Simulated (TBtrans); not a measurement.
# Alkanedithiol-7 between adatoms on two Au(111) faces, 3 x 3 cell: one junction, two ways to compute it

The conductance of alkanedithiol-7 between adatoms on two Au(111) faces, 3 x 3 cell, counted for one cell of the surface net, at zero bias, for electrons of each energy, on one geometry (PBE, SIESTA), by DZP basis; SZP basis. SZ, SZP and DZP are atomic-orbital bases of growing size. The atoms stand where they were built, without relaxation. Spin–orbit coupling is left out. Both spins are treated alike.

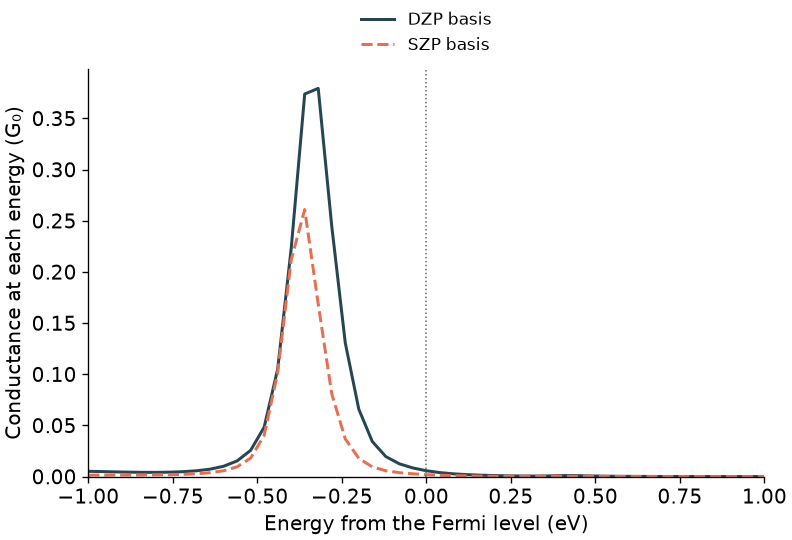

| run | conductance at the Fermi level (G₀ = 2e²/h) |
| --- | --- |
| DZP basis | 0.00578 |
| SZP basis | 0.00196 |

At the Fermi level the largest conductance, 0.00578 G₀ (DZP basis), is 2.9 times the smallest, 0.00196 G₀ (SZP basis). The largest difference from the first one anywhere in the window is 0.21 G₀. Peaks and dips narrower than the step between energies can be missed or misdrawn.

Wall times in the study that this comes from, which may hold more runs than are used here (TBtrans, transmission, PBE, H14Au74C7S2, 97 atoms, k-mesh 4×4×2, transverse mesh 4×4), all on 4 MPI ranks of Arm Neoverse V1, shared host:

| basis | wall time |
| --- | --- |
| DZP | 32 min |
| SZP | 9.7 min |

Each time is that of one step. Some steps read the files of earlier runs, which need not all be listed here.
